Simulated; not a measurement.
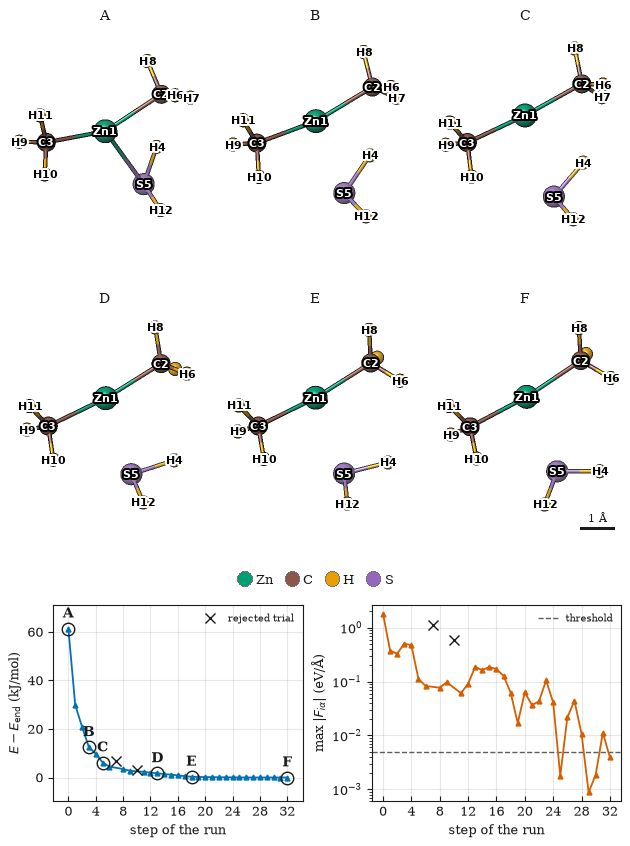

Frames of a relaxation of C2H8SZn (started from a transition state, displaced along its imaginary mode), marked on the history of the run. Style: ball-and-stick. Shown from a free direction.

All numbers below come from an electronic-structure code, RKS PBE0-D4/def2-TZVP. Settings: force threshold 0.005 eV/Å; at most 200 steps.

**What happens along the run?**

The energy falls by 61.4 kJ/mol in 30 accepted moves (32 points after the start). Largest force component: 1.8 eV/Å at the start, 0.0039 eV/Å at the end. The line search rejected the trial steps at points 7, 10 of the run, counted from 0. The forces were under the threshold at step 25 (counted from 0), but the run went on from there. The atom that moves furthest after the best rigid fit is H4 (1.41 Å). By element the largest moves are H 1.41 Å, Zn 0.57 Å, C 0.51 Å, S 0.31 Å. Some distances before and after: Zn1–H4 2.018 → 3.391 Å, Zn1–S5 2.667 → 3.023 Å, Zn1–C2 1.996 → 1.953 Å, H4–S5 1.312 → 1.342 Å. Among the angles between lasting bonds that change: C2–Zn1–C3 150.6° → 172.2°, Zn1–C2–H7 130.9° → 110.8°, Zn1–C2–H8 101.5° → 112.1°. The run took 68 s on 8 threads of Arm Neoverse V2, with other jobs on the host. From step 0 to 3: H4 moves most (0.42 Å), energy −48.9 kJ/mol. From step 3 to 5: H4 moves most (0.30 Å), energy −6.31 kJ/mol. From step 5 to 13: H4 moves most (0.54 Å), energy −4.45 kJ/mol. From step 13 to 18: H atoms move most (0.44 Å), energy −1.41 kJ/mol. From step 18 to 32: H12 moves most (0.43 Å), energy −0.32 kJ/mol.
